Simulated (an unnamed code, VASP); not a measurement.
# Cross-check of Si10HCl (Cl-terminated Si(111)) between VASP and the unnamed code, part 2 of 2

Wanted: the spread between two codes on one cell, functional and k mesh. Of the first pair: The structure shown is the end of the VASP relaxation below. Valence electrons are named where the data sets of a main pair hold unlike numbers.

VASP 6.6.1 and the unnamed code.

So far: The structure; VASP: relaxation, PBE.

**3. The unnamed code: single point, PBE**

Level of this step: the unnamed code beside VASP: Kohn-Sham DFT, plane waves, PBE (unnamed code).

The unnamed code runs on its default PAW (the set named soft_2) files.

The same cell, functional, mesh and smearing now go to the unnamed code, which takes its cutoff from its data sets.

File input.yaml:

```yaml
crystal:
  lattice:
    - [3.86694683, 0.0, 0.0]
    - [1.93347342, 3.34887419, 0.0]
    - [0.0, 0.0, 32.94873268]
  atoms:
    - { symbol: Si, position: [0.33333333, 0.33333333, 0.28807989] }
    - { symbol: Si, position: [0.66666667, 0.66666667, 0.31128002] }
    - { symbol: Si, position: [0.66666667, 0.66666667, 0.38315848] }
    - { symbol: Si, position: [0.0, 0.0, 0.40719536] }
    - { symbol: Si, position: [0.0, 0.0, 0.47906377] }
    - { symbol: Si, position: [0.33333333, 0.33333333, 0.50302763] }
    - { symbol: Si, position: [0.33333333, 0.33333333, 0.5748812] }
    - { symbol: Si, position: [0.66666667, 0.66666667, 0.59886593] }
    - { symbol: Si, position: [0.66666667, 0.66666667, 0.67084992] }
    - { symbol: Si, position: [0.0, 0.0, 0.69437544] }
    - { symbol: H, position: [0.33333333, 0.33333333, 0.24233357] }
    - { symbol: Cl, position: [0.0, 0.0, 0.75735575] }
hamiltonian:
  xc: pbe
  pseudopotentials: { kind: paw }
kpoints:
  mp_grid: { grid: [9, 9, 1] }
scf:
  occupations: { method: gaussian, width: 0.03 }
  n_extra_bands: 7
efield:
  axis: 3
  dipole_correction: true
  ramp_width: 0.04
output:
  forces: true
  eigenvalues: true
```

Launch:

```bash
$ dft run input.yaml --threads 4 --pin off --max-ram 9216MiB --backend cpu --events-out ev --progress --plain --runs-dir out
```

Numbers of over 12 decimals in the logs are rounded to 6 here.

The log of the run:

```text
scf.n_extra_bands = 7 over 24 filled bands (N_el = 48.0): the run solves 31 bands
Engine: dft, aarch64-unknown-linux-gnu
Pseudopotentials: kind: paw
Pseudopotential: Si, paw, valence charge 4, recommended cutoff 420 eV (normal), Si.paw
Pseudopotential: H, paw, valence charge 1, recommended cutoff 420 eV (normal), H.paw
Pseudopotential: Cl, paw, valence charge 7, recommended cutoff 420 eV (normal), Cl.paw
Functional definition: PBE
  parameter kappa = 0.804
  parameter beta = 0.066725
  exchange = pbe_x(kappa = kappa, mu = beta*pi^2/3)
  correlation = pbe_c(beta = beta)
Crystal: 12 atoms, lattice volume = 426.683 Å³
Basis set: ecut = 420 eV, 8415 PW (Γ), exchange–correlation on 54×54×450 points (8 copies of the dense FFT grid, shifted against one another)
Bands: 31, of which v1, the nominal top of the filled ones, is band 24 counted from 1 (23 counted from 0)
Symmetry: 6 space group operations
Space group: P3m1 (ITA 156), of the structure as read, at distance tolerance 7.5e-5 Å
k-points: 12 of 81 (time reversal used)
Non-local potential: Si, projectors of the file, l = 0: 2, l = 1: 2, l = 2: 2
Non-local potential: H, projectors of the file, l = 0: 2, l = 1: 1
Non-local potential: Cl, projectors of the file, l = 0: 2, l = 1: 2, l = 2: 2
PAW form: soft (Blöchl's): semilocal exchange-correlation on the pseudo side does not see the compensation charge
PAW one-centre angular grid: Si, 110 points (default); XC on 64 Gauss nodes
PAW one-centre angular grid: H, 110 points (default); XC on 64 Gauss nodes
PAW one-centre angular grid: Cl, 110 points (default); XC on 64 Gauss nodes
Initial density: superposition of atomic densities (neutral atoms: chi_scale 0, normalization atom), corrected by the library's trained network
Initial wavefunctions: pseudopotential atomic-orbital guess
Functional: x = pbe(κ = 0.804, μ = 0.219515), c = pbe(β = 0.066725)
SCF iter   1: F=—  HF=-7454.759956 eV  |F-HF|=—  |Δ(HF+E_count)|=         —  Δρ=1.53e-3  dr2=8.74e-2  ethr=1.77e-3  p=-0.103 e·Å  D=-4.36e-2 V/Å  ΔV_dip=1.44 eV  dr2_dipole=8.65e-3  V_vac-E_F(+/−)=5.23/3.79 eV  ⟨swp⟩=11.2  Hψ=2502  notcnv=0
efield: sawtooth ramp at fractional position 0.9798 (placed from the atoms, in the widest stretch of the axis that holds none; the zero of the levels goes with the place), width 0.0400; the density the first Hamiltonian is built on has a dipole p = -0.103 e·Å; the dipole correction subtracts the counter field D = -4.36e-2 V/Å, which shifts the + side's vacuum level by +1.44 eV against the − side's; the planar-averaged density in the ramp window peaks in size at 8.9e-6 e/Å³
preconditioner: auto → Resta (q_TF=auto, 1.896 Å⁻¹)  ε∞=3.6  [insulator: Δε(μ)=0.856 eV  Ē_g=7.747 eV  σ=0.030 eV  W_gap=1.00  n_scr=36 (ndim 8)  ℏωp=12.5 eV  f_vac=0.417  D(μ)=0.00/eV (n_scr^D=0)  ε∞_Penn≈3.6  vacuum switching on, ρ_ref=4.4e-3 e/Å³]
SCF iter   2: F=—  HF=-7454.749343 eV  |F-HF|=—  |Δ(HF+E_count)|=   1.06e-2  Δρ=6.88e-4  dr2=1.01e-2  ethr=1.82e-4  p=-0.074 e·Å  D=-3.13e-2 V/Å  ΔV_dip=1.03 eV  dr2_dipole=1.53e-3  V_vac-E_F(+/−)=5.33/4.30 eV  ⟨swp⟩=3.3  Hψ=621  notcnv=0  defer=23
SCF iter   3: F=—  HF=-7454.748685 eV  |F-HF|=—  |Δ(HF+E_count)|=   6.58e-4  Δρ=3.81e-4  dr2=9.92e-4  ethr=2.10e-5  p=-0.083 e·Å  D=-3.53e-2 V/Å  ΔV_dip=1.16 eV  dr2_dipole=2.87e-4  V_vac-E_F(+/−)=5.35/4.18 eV  ⟨swp⟩=2.2  Hψ=511  notcnv=0  defer=23
SCF iter   4: F=—  HF=-7454.748928 eV  |F-HF|=—  |Δ(HF+E_count)|=   2.43e-4  Δρ=1.73e-4  dr2=5.01e-4  ethr=2.07e-6  p=-0.077 e·Å  D=-3.28e-2 V/Å  ΔV_dip=1.08 eV  dr2_dipole=1.01e-4  V_vac-E_F(+/−)=5.32/4.24 eV  ⟨swp⟩=2.3  Hψ=601  notcnv=0  defer=23
SCF iter   5: F=—  HF=-7454.748982 eV  |F-HF|=—  |Δ(HF+E_count)|=   5.34e-5  Δρ=6.52e-5  dr2=6.03e-5  ethr=1.04e-6  p=-0.079 e·Å  D=-3.35e-2 V/Å  ΔV_dip=1.11 eV  dr2_dipole=2.40e-5  V_vac-E_F(+/−)=5.35/4.24 eV  ⟨swp⟩=1.9  Hψ=438  notcnv=0  defer=23
SCF iter   6: F=—  HF=-7454.748978 eV  |F-HF|=—  |Δ(HF+E_count)|=   3.43e-6  Δρ=2.79e-5  dr2=4.95e-6  ethr=1.26e-7  p=-0.078 e·Å  D=-3.30e-2 V/Å  ΔV_dip=1.09 eV  dr2_dipole=9.20e-8  V_vac-E_F(+/−)=5.34/4.25 eV  ⟨swp⟩=2.1  Hψ=589  notcnv=0  defer=23
SCF iter   7: F=—  HF=-7454.748982 eV  |F-HF|=—  |Δ(HF+E_count)|=   3.64e-6  Δρ=8.70e-6  dr2=1.41e-6  ethr=1.03e-8  p=-0.078 e·Å  D=-3.29e-2 V/Å  ΔV_dip=1.08 eV  dr2_dipole=6.82e-8  V_vac-E_F(+/−)=5.34/4.26 eV  ⟨swp⟩=2.3  Hψ=595  notcnv=0  defer=23
SCF iter   8: F=-7454.748982 eV  HF=-7454.748982 eV  |F-HF|=1.16e-8  |Δ(HF+E_count)|=   9.62e-8  Δρ=2.88e-6  dr2=5.44e-8  ethr=2.08e-10  p=-0.077 e·Å  D=-3.28e-2 V/Å  ΔV_dip=1.08 eV  dr2_dipole=3.20e-9  V_vac-E_F(+/−)=5.34/4.26 eV  ⟨swp⟩=14.0  Hψ=2234  notcnv=0
SCF 1 converged in 8 iterations: F = -7454.748982 eV  dr2 = 5.44e-8
  greatest PAW one-centre occupation: 0.911 electrons in one spin orbital (limit 2), on the Cl atom at site 11 (counted from 0), in its partial waves of l = 0
SCF converged after 8 iterations
Free energy (F): -7454.748982 eV
Harris-Foulkes:  -7454.748982 eV  (|F-HF|=1.16e-8)
Internal energy: -7454.748982 eV  (E = F + TS)
E sigma→0 (E₀):  -7454.748982 eV
Fermi energy:    1.092459 eV
Dipole field:    D = -0.032870 V/Å  (p = -0.077507 e·Å, saw-weighted, corrected)
Work function:   Φ+ = 5.3400 eV   Φ− = 4.2570 eV
Levels:          The Fermi level and band energies are counted from a zero that moves with the ramp; work functions are not
--- Per-component energies (eV) ---
  E_band       = -220.097937
  E_kinetic    = 575.459433
  E_local      = -17715.883295  (includes V_loc(G=0)·N_el)
  E_nonlocal   = 288.612514
  E_hartree    = 8625.553262
  E_xc         = -666.172366
  E_vxc        = -598.560964  (∫ρ·V_xc dr)
  E_paw        = -5787.472776  (= ΣΔE_a)
  E_vpaw       = -22.126212  (= ΣTr[D̂ρ^β])
  E_aug_tail   = -0.001064  (compensation charges beyond the density's cutoff)
  E_efield     = 0.001274  (sawtooth field / dipole correction)
  E_vefield    = 1.296088  (∫n·V_field dr)
  E_ewald      = 7225.154037
  E_smearing   = -0.000000  (= −TS)
  E_closure    = -0.000000  (closes the sum)
  Σ components = -7454.748982   (vs F -7454.748982, Δ=0.00e0)
--- Forces (eV/Å), atoms counted from 1 ---
  atom   1  Si     0.00000000     0.00000000    -0.01275840
  atom   2  Si    -0.00000000    -0.00000000     0.00421626
  atom   3  Si     0.00000000     0.00000000    -0.01269972
  atom   4  Si    -0.00000000    -0.00000000    -0.01069308
  atom   5  Si     0.00000000     0.00000000    -0.00278442
  atom   6  Si    -0.00000000    -0.00000000    -0.00225679
  atom   7  Si     0.00000000     0.00000000     0.00068007
  atom   8  Si    -0.00000000    -0.00000000     0.01193580
  atom   9  Si     0.00000000     0.00000000     0.01183570
  atom  10  Si    -0.00000000    -0.00000000    -0.03545613
  atom  11  H      0.00000000     0.00000000     0.03817058
  atom  12  Cl     0.00000000     0.00000000     0.00992166
  max |Σ_I F_I| component: 1.12e-4 eV/Å
--- Band table (eV; the first three rows and the last of 12) ---
  k-point 0: bands = [... 20 lower, 0.4317, 0.4317, 0.6648, 0.6648, 2.2054, 2.3517, 2.5760, 2.9040, ... 3 higher]
  k-point 1: bands = [... 20 lower, -0.1366, -0.0150, 0.2443, 0.4988, 2.7890, 2.8971, 2.9596, 3.1679, ... 3 higher]
  k-point 2: bands = [... 20 lower, -0.6018, -0.3125, -0.1743, 0.1100, 2.1633, 2.4142, 2.7123, 3.0170, ... 3 higher]
  k-point 11: bands = [... 20 lower, -1.7185, -1.6517, -1.4784, -1.1915, 2.5195, 2.7536, 2.8537, 3.4713, ... 3 higher]
```

Run time: 9.5 s. Hardware: 4 threads of Arm Neoverse N1, shared host; peak memory 0.72 GiB; 36 s of CPU time.

**4. Side by side**

Known differences besides the potentials themselves: the cutoff is 420 eV in the unnamed code and 320 eV in VASP (PREC = Normal); VASP leaves aspherical gradient terms in its spheres out (LASPH is not set), the unnamed code keeps them. Total energies have different zeros and are not compared.

The two programs side by side:

| quantity | unnamed code | VASP | difference |
| --- | --- | --- | --- |
| gap on the k mesh (eV) | 0.856 | 0.861 | -0.004 |

At this near-relaxed geometry the largest component of a force difference is 34 meV/Å. A gap on the mesh is an upper bound, since the band edges may lie between its points. VASP's last cycles still show a density residual of 2e-03, so its state may not be settled. With vacuum in the cell, a pressure given here is an average over mostly empty space and none of the material.

**5. The unnamed code: band structure, PBE**

The same path points are solved in both programs, so levels can be compared one by one.

File input.yaml:

```yaml
crystal:
  lattice:
    - [3.8669468309, 0.0, 0.0]
    - [1.9334734154, 3.3488741906, 0.0]
    - [0.0, 0.0, 32.9487326807]
  atoms:
    - { symbol: Si, position: [0.33333333, 0.33333333, 0.2880798884] }
    - { symbol: Si, position: [0.66666667, 0.66666667, 0.3112800213] }
    - { symbol: Si, position: [0.66666667, 0.66666667, 0.3831584763] }
    - { symbol: Si, position: [0.0, 0.0, 0.4071953577] }
    - { symbol: Si, position: [0.0, 0.0, 0.4790637688] }
    - { symbol: Si, position: [0.33333333, 0.33333333, 0.5030276343] }
    - { symbol: Si, position: [0.33333333, 0.33333333, 0.5748812011] }
    - { symbol: Si, position: [0.66666667, 0.66666667, 0.5988659305] }
    - { symbol: Si, position: [0.66666667, 0.66666667, 0.6708499212] }
    - { symbol: Si, position: [0.0, 0.0, 0.694375436] }
    - { symbol: H, position: [0.33333333, 0.33333333, 0.2423335678] }
    - { symbol: Cl, position: [0.0, 0.0, 0.7573557467] }
hamiltonian:
  xc: pbe
  pseudopotentials: { kind: paw }
kpoints:
  mp_grid: { grid: [9, 9, 1] }
  band_path:
    path:
      - [0.0, 0.0, 0.0]
      - [0.0, -0.03846, 0.0]
      - [0.0, -0.07692, 0.0]
      - [0.0, -0.15385, 0.0]
      - [0.0, -0.19231, 0.0]
      - [0.0, -0.26923, 0.0]
      - [0.0, -0.30769, 0.0]
      - [0.0, -0.34615, 0.0]
      - [0.0, -0.42308, 0.0]
      - [0.0, -0.46154, 0.0]
      - [0.0, -0.5, 0.0]
      - [0.02564, -0.48718, 0.0]
      - [0.05128, -0.47436, 0.0]
      - [0.10256, -0.44872, 0.0]
      - [0.12821, -0.4359, 0.0]
      - [0.17949, -0.41026, 0.0]
      - [0.20513, -0.39744, 0.0]
      - [0.25641, -0.37179, 0.0]
      - [0.28205, -0.35897, 0.0]
      - [0.30769, -0.34615, 0.0]
      - [0.33333, -0.33333, 0.0]
      - [0.30769, -0.30769, 0.0]
      - [0.25641, -0.25641, 0.0]
      - [0.23077, -0.23077, 0.0]
      - [0.20513, -0.20513, 0.0]
      - [0.15385, -0.15385, 0.0]
      - [0.12821, -0.12821, 0.0]
      - [0.07692, -0.07692, 0.0]
      - [0.05128, -0.05128, 0.0]
      - [0.0, 0.0, 0.0]
    npoints: 1
scf:
  occupations: { method: gaussian, width: 0.03 }
  n_extra_bands: 12
efield:
  axis: 3
  dipole_correction: true
  ramp_width: 0.04
output:
  forces: true
  eigenvalues: true
```

The log of the run:

```text
[...]
Crystal: 12 atoms, lattice volume = 426.683 Å³
Basis set: ecut = 420 eV, 8415 PW (Γ), exchange–correlation on 54×54×450 points (8 copies of the dense FFT grid, shifted against one another)
Bands: 36, of which v1, the nominal top of the filled ones, is band 24 counted from 1 (23 counted from 0)
Symmetry: 6 space group operations
[...]
k-point 0: bands = [... 20 lower, 0.4318, 0.4318, 0.6648, 0.6648, 2.2054, 2.3517, 2.5760, 2.9040, ... 8 higher]
  k-point 1: bands = [... 20 lower, -0.1366, -0.0150, 0.2444, 0.4988, 2.7890, 2.8971, 2.9596, 3.1679, ... 8 higher]
  k-point 2: bands = [... 20 lower, -0.6018, -0.3125, -0.1742, 0.1100, 2.1634, 2.4143, 2.7123, 3.0170, ... 8 higher]
  k-point 11: bands = [... 20 lower, -1.7184, -1.6517, -1.4783, -1.1915, 2.5195, 2.7536, 2.8537, 3.4713, ... 8 higher]
[key lines of the parts left out:]
SCF converged after 8 iterations
Free energy (F): -7454.748982 eV
Fermi energy:    1.092489 eV
Dipole field:    D = -0.032860 V/Å  (p = -0.077483 e·Å, saw-weighted, corrected)
Work function:   Φ+ = 5.3400 eV   Φ− = 4.2574 eV
```

The job ended after 21 s (4 threads; peak memory 0.85 GiB; 82 s of CPU time).

**6. VASP: band structure, PBE**

The same cell, functional, mesh and smearing now go to VASP, with its own data sets.

File INCAR:

```
SYSTEM = Si10HCl
PREC = Normal
ENCUT = 320
EDIFF = 1E-06
NELM = 120
ISMEAR = 0
SIGMA = 0.03
LREAL = .FALSE.
ALGO = Fast
GGA = PE
NBANDS = 36
LORBIT = 11
LWAVE = .FALSE.
LCHARG = .TRUE.
KPAR = 4
IDIPOL = 3
LDIPOL = .TRUE.
DIPOL = 0.5 0.5 0.493
LVHAR = .TRUE.
LVACPOTAV = .TRUE.
NEDOS = 1500
```

File POSCAR:

```
Si10HCl
1.0
    3.8669468309      0.0000000000      0.0000000000
    1.9334734154      3.3488741906      0.0000000000
    0.0000000000      0.0000000000     32.9487326807
Si H Cl
10 1 1
Direct
    0.3333333300      0.3333333300      0.2880798884
    0.6666666700      0.6666666700      0.3112800213
    0.6666666700      0.6666666700      0.3831584763
    0.0000000000      0.0000000000      0.4071953577
    0.0000000000      0.0000000000      0.4790637688
    0.3333333300      0.3333333300      0.5030276343
    0.3333333300      0.3333333300      0.5748812011
    0.6666666700      0.6666666700      0.5988659305
    0.6666666700      0.6666666700      0.6708499212
    0.0000000000      0.0000000000      0.6943754360
    0.3333333300      0.3333333300      0.2423335678
    0.0000000000      0.0000000000      0.7573557467
```

File KPOINTS:

```
Automatic mesh
0
Gamma
9 9 1
0 0 0
```

File KPOINTS_OPT:

```
Line mode
14
Line-mode
Reciprocal
  0.00000000   0.00000000   0.00000000 GAMMA
  0.00000000  -0.50000000   0.00000000 M

  0.00000000  -0.50000000   0.00000000 M
  0.33333333  -0.33333333   0.00000000 K

  0.33333333  -0.33333333   0.00000000 K
  0.00000000   0.00000000   0.00000000 GAMMA
```

PAW data sets: Si, H and Cl (PBE family, release 64).

Launch:

```bash
$ mpirun -np 4 vasp_std
```

The log of the run:

```text
[... set-up lines as in an earlier step ...]
 entering main loop
       N       E                     dE             d eps       ncg     rms          rms(c)
DAV:   1     0.169324220248E+03    0.16932E+03   -0.13065E+04   864   0.700E+02
DAV:   2    -0.418491815989E+02   -0.21117E+03   -0.20080E+03  1180   0.159E+02
DAV:   3    -0.611360136172E+02   -0.19287E+02   -0.18832E+02  1020   0.468E+01
DAV:   4    -0.618940666616E+02   -0.75805E+00   -0.75495E+00  1176   0.109E+01
[...]
RMM:  29    -0.607154512708E+02   -0.39133E-05   -0.17010E-07   559   0.140E-03    0.527E-03
RMM:  30    -0.607154524749E+02   -0.12041E-05   -0.26371E-07   584   0.163E-03    0.337E-04
RMM:  31    -0.607154528028E+02   -0.32795E-06   -0.11047E-08   294   0.752E-04
 -----------------------------------------------------------------------------
|                                                                             |
|           W    W    AA    RRRRR   N    N  II  N    N   GGGG   !!!           |
|           W    W   A  A   R    R  NN   N  II  NN   N  G    G  !!!           |
[...]
1 F= -.60715453E+02 E0= -.60715453E+02  d E =-.756461E-11
 Start KPOINTS_OPT (optional k-point list driver)
k-point batch [1-12\42]
       N       E                     dE             ncg
DAV:   1     0.218419941116E+03   -0.46547E+04      864
DAV:   2    -0.229655342562E+04   -0.25150E+04     1160
DAV:   3    -0.256150147779E+04   -0.26495E+03     1100
DAV:   4    -0.257110928999E+04   -0.96078E+01     1136
DAV:   5    -0.257162957079E+04   -0.52028E+00     1320
DAV:   6    -0.257164176172E+04   -0.12191E-01     1248
DAV:   7    -0.257164226691E+04   -0.50519E-03     1352
DAV:   8    -0.257164228296E+04   -0.16048E-04     1164
DAV:   9    -0.257164228353E+04   -0.56773E-06      788
[...]
k-point batch [37-42\42]
       N       E                     dE             ncg
DAV:   1     0.570329159467E+04   -0.53145E+03      432
DAV:   2     0.443542958615E+04   -0.12679E+04      568
DAV:   3     0.429072321826E+04   -0.14471E+03      564
DAV:   4     0.428477199607E+04   -0.59512E+01      616
DAV:   5     0.428449686803E+04   -0.27513E+00      712
DAV:   6     0.428449182416E+04   -0.50439E-02      664
DAV:   7     0.428449167226E+04   -0.15191E-03      704
DAV:   8     0.428449166659E+04   -0.56669E-05      624
DAV:   9     0.428449166632E+04   -0.27400E-06      440
```

OUTCAR, selected parts (step 6):

```text
  Total        0.1750390      0.1750390     -0.6181694     -0.0000000      0.0000000      0.0000000
  in kB        0.6572637      0.6572637     -2.3211987     -0.0000000      0.0000000      0.0000000
  external PRESSURE =      -0.3355571 kB  Pullay stress =       0.0000000 kB

 POSITION                                       TOTAL-FORCE (eV/Angst)
 -----------------------------------------------------------------------------------
      1.93347      1.11629      9.49187        -0.000000     -0.000000     -0.001972
      3.86695      2.23258     10.25628        -0.000000      0.000000      0.008652
      3.86695      2.23258     12.62459         0.000000      0.000000     -0.013237
      0.00000      0.00000     13.41657         0.000000      0.000000     -0.011093
      0.00000      0.00000     15.78454         0.000000      0.000000     -0.002765
      1.93347      1.11629     16.57412         0.000000      0.000000     -0.002224
      1.93347      1.11629     18.94161         0.000000      0.000000      0.000717
      3.86695      2.23258     19.73187         0.000000      0.000000      0.012736
      3.86695      2.23258     22.10365         0.000000      0.000000      0.008892
      0.00000      0.00000     22.87879         0.000000      0.000000     -0.001708
      1.93347      1.11629      7.98458         0.000000      0.000000      0.027879
      0.00000      0.00000     24.95391        -0.000000     -0.000000     -0.025876
 -----------------------------------------------------------------------------------
    total drift:                               -0.000008     -0.000005      0.000995

  FREE ENERGIE OF THE ION-ELECTRON SYSTEM (eV)
  ---------------------------------------------------
  free  energy   TOTEN  =       -60.7154528028 eV

  energy  without entropy=      -60.7154528028  energy(sigma->0) =      -60.71545280

[... 2 parts as in an earlier step ...]

[... 1 further part left out ...]
[key lines of the parts left out:]
E-fermi :   0.5404
```

**7. Differences**

Compared:

| quantity | unnamed code | VASP | difference |
| --- | --- | --- | --- |
| gap over the path points (eV) | 0.858 | 0.862 | -0.004 |

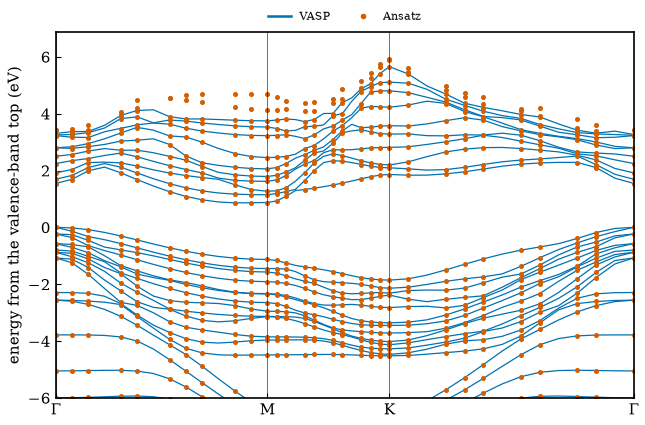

Bands from VASP (lines) and levels from the unnamed code (dots). Dots without a line are higher empty bands that the VASP plot leaves out.

Levels at points of the path, from each program's valence-band top (eV; 4 filled, then empty):

| k (reciprocal lattice) | unnamed code | VASP |
| --- | --- | --- |
| 0.000 0.000 0.000 | -0.23 -0.23 0.00 0.00 1.54 1.69 1.91 | -0.23 -0.23 0.00 0.00 1.55 1.69 1.92 |
| 0.000 -0.038 0.000 | -0.36 -0.26 -0.14 -0.02 1.68 1.82 2.03 | -0.36 -0.26 -0.14 -0.02 1.69 1.83 2.04 |
| 0.000 -0.077 0.000 | -0.64 -0.46 -0.33 -0.08 1.99 2.10 2.27 | -0.64 -0.46 -0.33 -0.08 1.99 2.10 2.28 |
| 0.000 -0.154 0.000 | -0.97 -0.80 -0.57 -0.30 1.91 2.11 2.26 | -0.97 -0.79 -0.57 -0.30 1.92 2.12 2.27 |
| 0.000 -0.192 0.000 | -1.14 -0.89 -0.72 -0.44 1.68 1.91 2.15 | -1.14 -0.89 -0.72 -0.44 1.68 1.91 2.16 |
| 0.000 -0.269 0.000 | -1.45 -1.13 -1.01 -0.72 1.25 1.53 1.91 | -1.45 -1.13 -1.01 -0.72 1.25 1.54 1.91 |
| 0.000 -0.308 0.000 | -1.59 -1.26 -1.14 -0.84 1.08 1.39 1.82 | -1.59 -1.25 -1.14 -0.84 1.09 1.39 1.82 |
| 0.000 -0.346 0.000 | -1.70 -1.36 -1.25 -0.94 0.96 1.28 1.75 | -1.70 -1.36 -1.25 -0.94 0.97 1.28 1.75 |
| 0.000 -0.423 0.000 | -1.86 -1.52 -1.40 -1.08 0.86 1.16 1.50 | -1.86 -1.51 -1.40 -1.08 0.86 1.17 1.50 |
| 0.000 -0.462 0.000 | -1.90 -1.56 -1.44 -1.12 0.86 1.15 1.33 | -1.90 -1.56 -1.44 -1.12 0.86 1.15 1.33 |

At this near-relaxed geometry the largest component of a force difference is 36 meV/Å. Among the levels compared at these points, filled levels agree within 2 meV and empty ones within 8 meV. With vacuum in the cell, a pressure given here is an average over mostly empty space and none of the material.

**8. Outcome**

| Property | Result |
| --- | --- |
| difference in gap on the k mesh (single point, PBE) | -0.0044 eV |
| r.m.s. force difference (single point, PBE) | 7.9 meV/Å |
| largest difference of a filled level at the path points (band structure, PBE) | 1.5 meV |
| r.m.s. force difference (band structure, PBE) | 8.6 meV/Å |

In words: The r.m.s. force difference is 8.6 meV/Å (band structure, PBE), within the 12 meV/Å picked in this series as the mark of a large difference. How closely two codes agree says nothing of how well the functional describes the real material.

[Lines on the potential files, build, host, timing and source positions are cut from VASP's logs without a mark.]

[Logs are printed without paths, hosts, clocks, repeated set-up lines and the standing remarks that a program may print on its own settings, such as how far it seeks lower states.]

[Hosts, paths, dates, database ids (printed as entryN), source tags and the programs' standing remarks are cut or masked in the printed files.]
